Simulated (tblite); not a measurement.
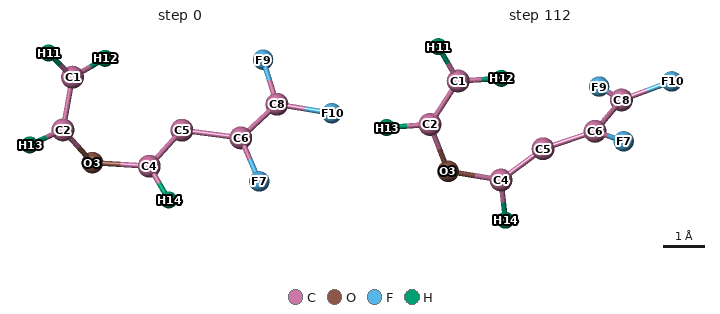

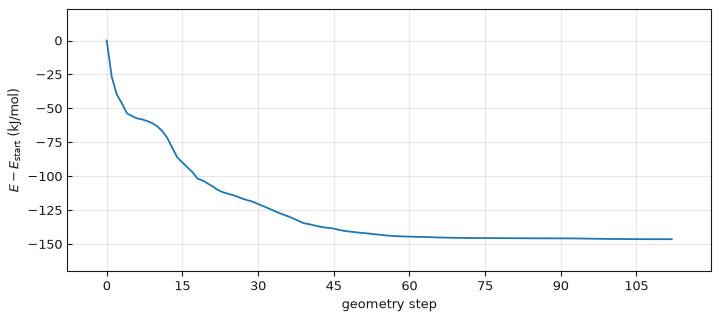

First and last geometry of a relaxation of C₆H₄F₃O (multiplicity 2), with the history of the run. Style: ball-and-stick. Shown at a tilt.

Theory: tblite, GFN2-xTB geometry optimisation, gas phase. 

Question: What do the curves and the structures tell?

Answer: It converged. Over 112 geometry steps the energy falls by 146.4 kJ/mol. H14 moves most after the best rigid fit: 1.42 Å. Largest moves by element: H 1.42 Å, F 1.32 Å, C 0.70 Å, O 0.28 Å. Near-neighbour distances that change, for instance: C5–C6 1.470 → 1.351 Å, O3–C4 1.406 → 1.346 Å, C6–C8 1.317 → 1.378 Å, C8–F10 1.378 → 1.324 Å. Among the angles between lasting bonds that change: C4–C5–C6 117.8° → 161.7°, O3–C2–H13 123.1° → 108.8°, O3–C4–H14 120.9° → 108.7°. Among other motions, groups turn about O3–C4 by about 80°, C2–O3 by about 55°. The run took 0.6 s on 1 thread of Arm Neoverse V2 (shared host).
